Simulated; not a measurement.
# Nudged elastic band, with input and output: CH$_{7}$BrSSi

CH$_{7}$BrSSi, computed with RKS PBE0-D4/def2-SVP.

It belongs to a series of runs on one base structure; here: band between the two ends. Figures and captions count atoms from 1; the log counts them from 0 in places.

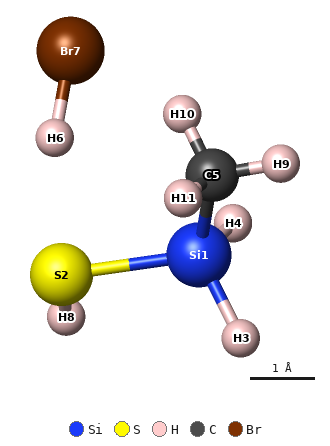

The structure as given in the input (ball-and-stick view, seen at a tilt; atoms are numbered from 1 in the order of the input). Bond lengths as drawn: Br–H 1.45 Å, C–H 1.10 Å, C–Si 1.87 Å, H–S 1.35 Å, H–Si 1.49 Å and S–Si 2.18 Å.

### Input
```yaml
crystal:
  periodic: [false, false, false]
  atoms:
    - { symbol: Si, position_ang: [-0.862083, -0.468906, -0.076825] }
    - { symbol: S, position_ang: [0.911511, -1.706714, 0.18324] }
    - { symbol: H, position_ang: [-1.948093, -1.293089, -0.685626] }
    - { symbol: H, position_ang: [-1.312327, 0.003672, 1.264933] }
    - { symbol: C, position_ang: [-0.340849, 0.935947, -1.189483] }
    - { symbol: H, position_ang: [1.783618, 0.014847, 1.436125] }
    - { symbol: Br, position_ang: [2.069477, 1.265871, 2.111605] }
    - { symbol: H, position_ang: [0.4112, -2.437144, 1.204272] }
    - { symbol: H, position_ang: [-1.200908, 1.590588, -1.399954] }
    - { symbol: H, position_ang: [0.441444, 1.536687, -0.700372] }
    - { symbol: H, position_ang: [0.04701, 0.558241, -2.147816] }
basis:
  gaussian: { orbitals: def2-SVP }
hamiltonian:
  xc: pbe0
  dispersion: d4
neb:
  order_check: false
  images: 6
  f_tol: 0.03
  max_iterations: 60
  climbing: false
  final_atoms:
    - { symbol: Si, position_ang: [-0.98039752, 0.5366781, 0.58907741] }
    - { symbol: S, position_ang: [1.93497125, -2.09244799, -0.18012877] }
    - { symbol: H, position_ang: [-1.36774957, -0.89870555, 0.69885729] }
    - { symbol: H, position_ang: [-2.1376057, 1.3893051, 0.98468025] }
    - { symbol: C, position_ang: [-0.32952762, 0.96877699, -1.10148857] }
    - { symbol: H, position_ang: [1.9634215, -1.19027341, 0.82652067] }
    - { symbol: Br, position_ang: [0.60856686, 0.90020791, 2.13749382] }
    - { symbol: H, position_ang: [0.9150981, -2.76703013, 0.39013951] }
    - { symbol: H, position_ang: [-1.13262194, 0.85600291, -1.84777902] }
    - { symbol: H, position_ang: [0.03118445, 2.00761498, -1.12988406] }
    - { symbol: H, position_ang: [0.49466019, 0.2898711, -1.36738953] }
  initial_path:
    images:
      - { positions_ang: [[-0.862083, -0.468906, -0.076825], [0.911511, -1.706714, 0.18324], [-1.948093, -1.293089, -0.685626], [-1.312327, 0.003672, 1.264933], [-0.340849, 0.935947, -1.189483], [1.783618, 0.014847, 1.436125], [2.069477, 1.265871, 2.111605], [0.4112, -2.437144, 1.204272], [-1.200908, 1.590588, -1.399954], [0.441444, 1.536687, -0.700372], [0.04701, 0.558241, -2.147816]] }
      - { positions_ang: [[-0.82076185, -0.36993563, -0.00011054], [0.94663947, -1.77280441, 0.205103], [-1.83963499, -1.23848422, -0.64181524], [-1.34293345, -0.00845296, 1.32202808], [-0.32538454, 0.98156142, -1.19113112], [1.81257656, -0.16988378, 1.35015032], [1.80243456, 1.22241397, 2.00215872], [0.46884025, -2.42542422, 1.26923622], [-1.19552921, 1.61026684, -1.41115938], [0.4575179, 1.61320993, -0.77264754], [0.0362353, 0.55753306, -2.13171354]] }
      - { positions_ang: [[-0.7794407, -0.27096526, 0.07660392], [0.98176795, -1.83889481, 0.226966], [-1.73117697, -1.18387944, -0.59800449], [-1.37353989, -0.02057793, 1.37912317], [-0.30992008, 1.02717584, -1.19277924], [1.84153511, -0.35461455, 1.26417564], [1.53539211, 1.17895695, 1.89271244], [0.5264805, -2.41370445, 1.33420045], [-1.19015043, 1.62994567, -1.42236475], [0.47359179, 1.68973286, -0.84492307], [0.0254606, 0.55682513, -2.11561108]] }
      - { positions_ang: [[-0.73811955, -0.17199488, 0.15331838], [1.01689642, -1.90498522, 0.248829], [-1.62271896, -1.12927466, -0.55419373], [-1.40414634, -0.03270289, 1.43621825], [-0.29445562, 1.07279025, -1.19442736], [1.87049367, -0.53934533, 1.17820097], [1.26834967, 1.13549992, 1.78326616], [0.58412075, -2.40198467, 1.39916467], [-1.18477164, 1.64962451, -1.43357013], [0.48966569, 1.76625579, -0.91719861], [0.0146859, 0.55611719, -2.09950862]] }
      - { positions_ang: [[-0.75502162, -0.02834001, 0.2484473], [1.16310503, -1.96009008, 0.19691917], [-1.53981276, -1.07293417, -0.3564104], [-1.52204329, 0.1652447, 1.39618215], [-0.29283828, 1.07748025, -1.18185672], [1.89617989, -0.71150539, 1.09111463], [1.05964822, 1.08326234, 1.78696457], [0.65610619, -2.44911126, 1.28286003], [-1.17501649, 1.54468378, -1.49754513], [0.43105718, 1.83353121, -0.97855747], [0.07863593, 0.51777864, -1.98801912]] }
      - { positions_ang: [[-0.83014692, 0.15999936, 0.36199067], [1.42039377, -2.00420938, 0.07123653], [-1.48245836, -1.01485797, -0.0046545], [-1.72723076, 0.57326483, 1.25901485], [-0.30506806, 1.04124583, -1.15506734], [1.91859376, -0.87109473, 1.00291664], [0.90928777, 1.0222442, 1.90380765], [0.74243683, -2.55508422, 0.98528652], [-1.16088497, 1.31512349, -1.61428976], [0.29776627, 1.89155913, -1.02899967], [0.21731068, 0.44180946, -1.78114259]] }
      - { positions_ang: [[-0.90527222, 0.34833873, 0.47553404], [1.67768251, -2.04832869, -0.05444612], [-1.42510397, -0.95678176, 0.34710139], [-1.93241823, 0.98128497, 1.12184755], [-0.31729784, 1.00501141, -1.12827796], [1.94100763, -1.03068407, 0.91471865], [0.75892731, 0.96122605, 2.02065074], [0.82876747, -2.66105718, 0.68771302], [-1.14675345, 1.0855632, -1.73103439], [0.16447536, 1.94958706, -1.07944187], [0.35598544, 0.36584028, -1.57426606]] }
      - { positions_ang: [[-0.98039752, 0.5366781, 0.58907741], [1.93497125, -2.09244799, -0.18012877], [-1.36774957, -0.89870555, 0.69885729], [-2.1376057, 1.3893051, 0.98468025], [-0.32952762, 0.96877699, -1.10148857], [1.9634215, -1.19027341, 0.82652067], [0.60856686, 0.90020791, 2.13749382], [0.9150981, -2.76703013, 0.39013951], [-1.13262194, 0.85600291, -1.84777902], [0.03118445, 2.00761498, -1.12988406], [0.49466019, 0.2898711, -1.36738953]] }
```

Hardware: 2 threads of Intel Xeon (Sapphire Rapids), 16 GiB of memory available, shared host.

Launched with:
```bash
dft run input.yaml --threads 2 --pin off --max-ram 3072MiB --backend cpu --events-out ev --progress --plain --runs-dir out
```

### The program's output
```
Engine: dft, x86_64-unknown-linux-gnu
Functional definition: PBE0
  parameter a = 0.25
  parameter kappa = 0.804
  parameter beta = 0.06672455060314922
  exchange = (1 - a)*pbe_x(kappa = kappa, mu = beta*pi^2/3) + a*exact_x
  correlation = pbe_c(beta = beta)
1222 factors; integrals over basis functions are off by at most 2.8e-4 eV
mean field evaluation 1: about -89876.1371 eV, gradient 3.9e1 eV
mean field evaluation 2: about -89875.0197 eV, gradient 4.2e1 eV
mean field evaluation 4: about -89879.8716 eV, gradient 7.8e-1 eV
mean field evaluation 8: about -89879.8801 eV, gradient 1.5e-2 eV
mean field -89879.88011821 eV, -3303.0246715732 hartree, gradient 1.9e-5 eV, S^2 0.000000; 0 other end points of the search recorded, 0 dependent functions left out
the calculation of the forces begins
reference -89879.88014687 eV, -3303.0246726267 hartree; 39, 39 occupied and 78, 78 virtual orbitals, 1222 factors
1225 factors; integrals over basis functions are off by at most 7.6e-4 eV
mean field evaluation 16: about -89875.1403 eV, gradient 4.3e1 eV
mean field -89880.15035701 eV, -3303.0346026661 hartree, gradient 2.2e-5 eV, S^2 0.000000; 0 other end points of the search recorded, 0 dependent functions left out
[... from here on the field's lines of each further geometry are left out, up to the last ...]
NEB iter   1: max|band force component| = 4.076e0 eV/Å  barrier→ = 2.1654 eV  barrier← = 2.4289 eV  Δτ_max = 0.2000 Å  (195 SCF iters)
NEB iter   2: max|band force component| = 1.417e0 eV/Å  barrier→ = 1.2266 eV  barrier← = 1.4901 eV  Δτ_max = 0.1999 Å  (165 SCF iters)
NEB iter   3: max|band force component| = 4.079e0 eV/Å  barrier→ = 1.3167 eV  barrier← = 1.5801 eV  Δτ_max = 0.1001 Å  (163 SCF iters)
NEB iter   4: max|band force component| = 6.128e-1 eV/Å  barrier→ = 1.2563 eV  barrier← = 1.5197 eV  Δτ_max = 0.1673 Å  (158 SCF iters)
NEB iter   5: max|band force component| = 4.500e-1 eV/Å  barrier→ = 1.1888 eV  barrier← = 1.4523 eV  Δτ_max = 0.1124 Å  (157 SCF iters)
NEB iter   6: max|band force component| = 1.856e-1 eV/Å  barrier→ = 1.1735 eV  barrier← = 1.4369 eV  Δτ_max = 0.1185 Å  (155 SCF iters)
NEB iter   7: max|band force component| = 4.795e-1 eV/Å  barrier→ = 1.1713 eV  barrier← = 1.4348 eV  Δτ_max = 0.0601 Å  (157 SCF iters)
NEB iter   8: max|band force component| = 1.114e-1 eV/Å  barrier→ = 1.1474 eV  barrier← = 1.4109 eV  Δτ_max = 0.0187 Å  (146 SCF iters)
NEB iter   9: max|band force component| = 5.452e-2 eV/Å  barrier→ = 1.1464 eV  barrier← = 1.4098 eV  Δτ_max = 0.0679 Å  (144 SCF iters)
NEB iter  10: max|band force component| = 1.592e-1 eV/Å  barrier→ = 1.1283 eV  barrier← = 1.3918 eV  Δτ_max = 0.0344 Å  (150 SCF iters)
NEB iter  11: max|band force component| = 8.563e-2 eV/Å  barrier→ = 1.1147 eV  barrier← = 1.3782 eV  Δτ_max = 0.0257 Å  (152 SCF iters)
NEB iter  12: max|band force component| = 5.367e-2 eV/Å  barrier→ = 1.1117 eV  barrier← = 1.3752 eV  Δτ_max = 0.0344 Å  (154 SCF iters)
NEB iter  13: max|band force component| = 5.271e-2 eV/Å  barrier→ = 1.1239 eV  barrier← = 1.3874 eV  Δτ_max = 0.0171 Å  (147 SCF iters)
the calculation of the forces begins
reference -89880.13352341 eV, -3303.0339840429 hartree; 39, 39 occupied and 78, 78 virtual orbitals, 1224 factors
1224 factors; integrals over basis functions are off by at most 6.0e-4 eV
mean field -89878.72929718 eV, -3302.9823796806 hartree, gradient 6.6e-6 eV, S^2 0.000000; 1 other end points of the search recorded, 0 dependent functions left out
the calculation of the forces begins
reference -89878.72932448 eV, -3302.9823806838 hartree; 39, 39 occupied and 78, 78 virtual orbitals, 1224 factors
NEB iter  14: max|band force component| = 2.889e-2 eV/Å  barrier→ = 1.1269 eV  barrier← = 1.3904 eV  Δτ_max = 0.0000 Å  (294 SCF iters)
```

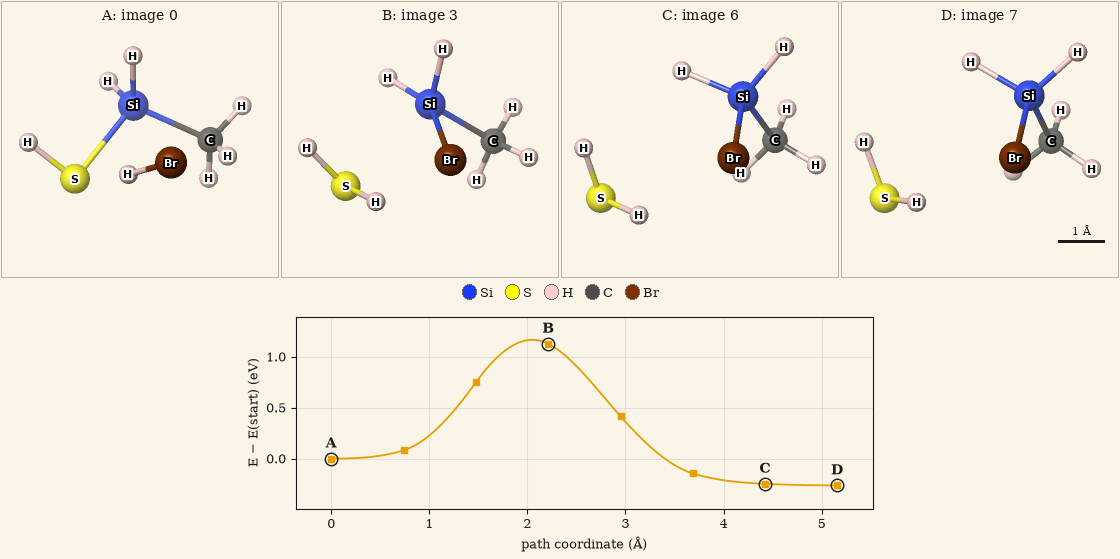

Images of the last band (counted from 0; ball-and-stick, seen at a tilt) above the energy along the path; the line is a cubic interpolation that uses the forces. The highest image is number 3, 1.127 eV above the start and 1.390 eV above the end; the end lies 0.263 eV below the start. The path is 5.16 Å long. The band converged in 14 iterations.

```
Total energy: -89878.97817714 eV, -3302.9915258504 hartree
Atom 0 at    -0.675741    -0.015821     0.286181 Å, force     0.023350     0.179844     0.100663 eV/Å
Atom 1 at     1.164427    -1.838528     0.175620 Å, force     0.140750    -0.098683     0.013238 eV/Å
Atom 2 at    -1.501090    -1.165390    -0.253627 Å, force     0.152930     0.007347     0.118130 eV/Å
Atom 3 at    -1.575075     0.479352     1.361833 Å, force    -0.146185     0.114492    -0.028010 eV/Å
Atom 4 at    -0.310585     1.086230    -1.175539 Å, force    -0.023264     0.025916    -0.004654 eV/Å
Atom 5 at     1.827826    -0.910324     0.981444 Å, force     0.045683    -0.242326    -0.131483 eV/Å
Atom 6 at     1.182371     0.935637     1.813943 Å, force    -0.213764    -0.008686    -0.034689 eV/Å
Atom 7 at     0.635263    -2.482598     1.240294 Å, force     0.039391    -0.014432    -0.012501 eV/Å
Atom 8 at    -1.265257     1.344485    -1.661648 Å, force    -0.006465     0.004108    -0.019165 eV/Å
Atom 9 at     0.202323     2.000148    -0.851318 Å, force    -0.006774     0.038457    -0.035794 eV/Å
Atom 10 at     0.315538     0.566809    -1.917085 Å, force    -0.005653    -0.006036     0.034265 eV/Å
Dipole moment:    -0.107190    -0.512777    -0.331084 e Å
this run last wrote the band of iteration 14 to [file]
```

### The last band as extended XYZ (Å, eV, eV/Å)
```
11
Properties=species:S:1:pos:R:3:forces:R:3 image=0 energy=-89880.10504
Si   -0.8621   -0.4689   -0.0768    0.0124   0.0054  -0.0031
S     0.9115   -1.7067    0.1832   -0.0124   0.0042   0.0034
H    -1.9481   -1.2931   -0.6856   -0.0006  -0.0014  -0.0022
H    -1.3123    0.0037    1.2649    0.0029  -0.0046   0.0011
C    -0.3408    0.9359   -1.1895    0.0023   0.0084  -0.0019
H     1.7836    0.0148    1.4361    0.0023   0.0055   0.0023
Br    2.0695    1.2659    2.1116   -0.0026  -0.0043  -0.0035
H     0.4112   -2.4371    1.2043    0.0032  -0.0090   0.0048
H    -1.2009    1.5906   -1.4000    0.0034   0.0003  -0.0013
H     0.4414    1.5367   -0.7004   -0.0076  -0.0062  -0.0053
H     0.0470    0.5582   -2.1478   -0.0032   0.0017   0.0058
11
Properties=species:S:1:pos:R:3:forces:R:3 image=1 energy=-89880.02403
Si   -0.8043   -0.3738    0.0085   -0.0369  -0.0770  -0.0619
S     0.9137   -1.7328    0.1296   -0.0438   0.0110  -0.0162
H    -1.9235   -1.2062   -0.5092   -0.1181  -0.0020  -0.0638
H    -1.1912    0.1548    1.3496    0.0954  -0.0932  -0.0117
C    -0.3318    0.9751   -1.1990   -0.0152  -0.0338  -0.0134
H     1.7549   -0.1908    1.3244    0.0029   0.1593   0.0830
Br    1.8372    1.0691    2.0711    0.1564   0.0755   0.0844
H     0.4835   -2.4453    1.1952   -0.0542   0.0121  -0.0198
H    -1.2485    1.3951   -1.6420    0.0104   0.0285   0.0045
H     0.2278    1.7875   -0.7121    0.0171  -0.0804   0.0475
H     0.2821    0.5670   -2.0159   -0.0140   0.0002  -0.0326
11
Properties=species:S:1:pos:R:3:forces:R:3 image=2 energy=-89879.35677
Si   -0.7223   -0.2155    0.1450   -0.0823  -0.3756  -0.2747
S     0.9901   -1.7535    0.1629   -0.3481   0.1616  -0.0217
H    -1.6960   -1.1974   -0.3826   -0.3678  -0.0648  -0.2514
H    -1.3815    0.3460    1.3664    0.3724  -0.2582   0.0127
C    -0.3081    1.0429   -1.1777    0.0071  -0.0843  -0.0097
H     1.7435   -0.5120    1.1622   -0.1661   0.7566   0.3465
Br    1.5222    0.9027    1.8963    0.6422  -0.0580   0.1624
H     0.5848   -2.4715    1.2343   -0.0957   0.0169  -0.0182
H    -1.2557    1.3433   -1.6550    0.0197  -0.0010   0.0124
H     0.2030    1.9404   -0.8022    0.0044  -0.1135   0.1017
H     0.3200    0.5746   -1.9495    0.0141   0.0205  -0.0601
11
Properties=species:S:1:pos:R:3:forces:R:3 image=3 energy=-89878.97815
Si   -0.6757   -0.0158    0.2862    0.0233   0.1798   0.1007
S     1.1644   -1.8385    0.1756    0.1407  -0.0987   0.0132
H    -1.5011   -1.1654   -0.2536    0.1529   0.0073   0.1181
H    -1.5751    0.4794    1.3618   -0.1462   0.1145  -0.0280
C    -0.3106    1.0862   -1.1755   -0.0233   0.0259  -0.0047
H     1.8278   -0.9103    0.9814    0.0457  -0.2423  -0.1315
Br    1.1824    0.9356    1.8139   -0.2138  -0.0087  -0.0347
H     0.6353   -2.4826    1.2403    0.0394  -0.0144  -0.0125
H    -1.2653    1.3445   -1.6616   -0.0065   0.0041  -0.0192
H     0.2023    2.0001   -0.8513   -0.0068   0.0385  -0.0358
H     0.3155    0.5668   -1.9171   -0.0057  -0.0060   0.0343
11
Properties=species:S:1:pos:R:3:forces:R:3 image=4 energy=-89879.69066
Si   -0.7493    0.1860    0.3733   -0.1024   0.3287   0.1320
S     1.4240   -2.0832    0.1435    0.3694  -0.3642  -0.0534
H    -1.2811   -1.1625   -0.0073    0.3281   0.0048   0.3725
H    -1.8088    0.7167    1.2589   -0.3488   0.3595  -0.1471
C    -0.3460    1.1270   -1.1832   -0.0623   0.0656  -0.0030
H     1.9280   -1.0648    0.8883    0.1485  -0.2607  -0.1604
Br    0.9545    0.8315    1.8234   -0.3233  -0.1757   0.0113
H     0.6867   -2.5102    1.1935    0.0661  -0.0525  -0.0831
H    -1.2795    1.3603   -1.7169   -0.0179   0.0378  -0.0767
H     0.1706    2.0590   -0.9198   -0.0362   0.0910  -0.0899
H     0.3009    0.5403   -1.8536   -0.0212  -0.0345   0.0976
11
Properties=species:S:1:pos:R:3:forces:R:3 image=5 energy=-89880.25019
Si   -0.8536    0.3523    0.4373   -0.0479   0.0922   0.0331
S     1.6529   -2.2996    0.1129    0.1045  -0.1009  -0.0167
H    -1.1222   -1.1036    0.2830    0.0777   0.0298   0.1409
H    -2.0381    0.9691    1.0892   -0.1108   0.1254  -0.0815
C    -0.3824    1.1489   -1.1826   -0.0131   0.0091   0.0086
H     2.0389   -1.1827    0.7710    0.0506  -0.0725  -0.0649
Br    0.7892    0.7743    1.9278   -0.0740  -0.0424   0.0449
H     0.7817   -2.6013    1.0996    0.0382  -0.0482  -0.0514
H    -1.2822    1.3176   -1.7943   -0.0028  -0.0129  -0.0347
H     0.1042    2.1175   -0.9977   -0.0274   0.0329  -0.0318
H     0.3118    0.5076   -1.7461    0.0050  -0.0126   0.0534
11
Properties=species:S:1:pos:R:3:forces:R:3 image=6 energy=-89880.35296
Si   -0.9443    0.4651    0.5176   -0.0062   0.0105   0.0045
S     1.7766   -2.2637   -0.0659    0.0081   0.0021  -0.0139
H    -1.2528   -0.9916    0.5146   -0.0101   0.0074   0.0166
H    -2.1376    1.2182    0.9979   -0.0053   0.0173  -0.0056
C    -0.3559    1.0781   -1.1416    0.0010  -0.0022   0.0044
H     2.1023   -1.2144    0.7201    0.0037  -0.0019  -0.0036
Br    0.6513    0.8157    2.0632   -0.0080   0.0008   0.0099
H     0.8850   -2.7132    0.8419    0.0066  -0.0075  -0.0179
H    -1.1915    1.0662   -1.8599    0.0068  -0.0173  -0.0049
H     0.0201    2.1090   -1.0630   -0.0047  -0.0017  -0.0041
H     0.4466    0.4308   -1.5248    0.0082  -0.0075   0.0146
11
Properties=species:S:1:pos:R:3:forces:R:3 image=7 energy=-89880.36850
Si   -0.9804    0.5367    0.5891    0.0004   0.0047   0.0038
S     1.9350   -2.0924   -0.1801   -0.0003   0.0013   0.0010
H    -1.3678   -0.8987    0.6989    0.0005  -0.0007  -0.0003
H    -2.1376    1.3893    0.9847   -0.0015  -0.0016  -0.0030
C    -0.3295    0.9688   -1.1015   -0.0038   0.0015  -0.0022
H     1.9634   -1.1903    0.8265    0.0008   0.0006  -0.0004
Br    0.6086    0.9002    2.1375    0.0026  -0.0009   0.0014
H     0.9151   -2.7670    0.3901   -0.0013  -0.0019  -0.0015
H    -1.1326    0.8560   -1.8478    0.0016  -0.0007   0.0000
H     0.0312    2.0076   -1.1299    0.0000  -0.0017   0.0001
H     0.4947    0.2899   -1.3674    0.0010  -0.0004   0.0009
```

### Key numbers

| quantity | value |
| --- | --- |
| outcome | converged |
| highest image above the start | 1.127 eV |
| highest image above the end | 1.390 eV |
| wall time | 3.6 min (CPU time 6.9 min) |
| peak memory | 0.34 GiB |

Whether the highest image is a saddle point, and of what order, was not checked.
